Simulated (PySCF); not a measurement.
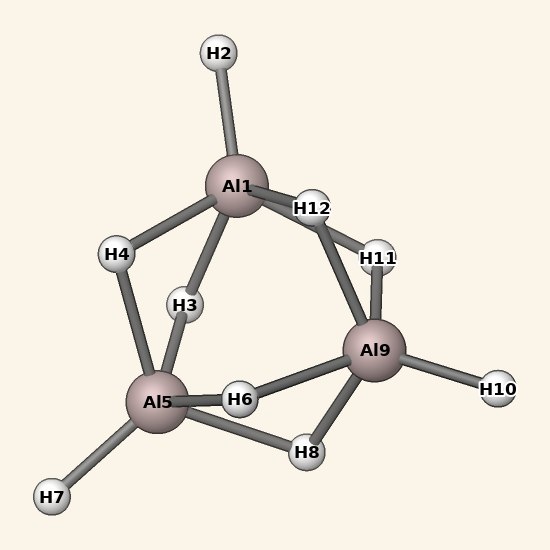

The computed structure is the end point of a PBE0-D3(BJ)/def2-SVP optimisation. No frequency run is at hand to confirm it as a minimum. Electric field gradients from the ground-state density, B3LYP/pcJ-1 (PySCF 2.14.0), non-relativistic apart from any core potentials.

Give the largest field-gradient component, the quadrupole coupling constant and the asymmetry for 27Al at Al1 (Q = 146.6 mb), 27Al at Al5 (Q = 146.6 mb).

```tsv
atom	V_zz (a.u.)	e²qQ/h (MHz)	η
Al1	−0.520	−17.90	0.48
Al5	−0.518	−17.86	0.51
```

Run time: the B3LYP/pcJ-1 indirect spin-spin coupling run behind this (12 atoms in its input) took 29 s of wall time on one thread of Intel Xeon at 2.7 GHz, with a peak memory of 0.88 GiB. The host was shared with other jobs.
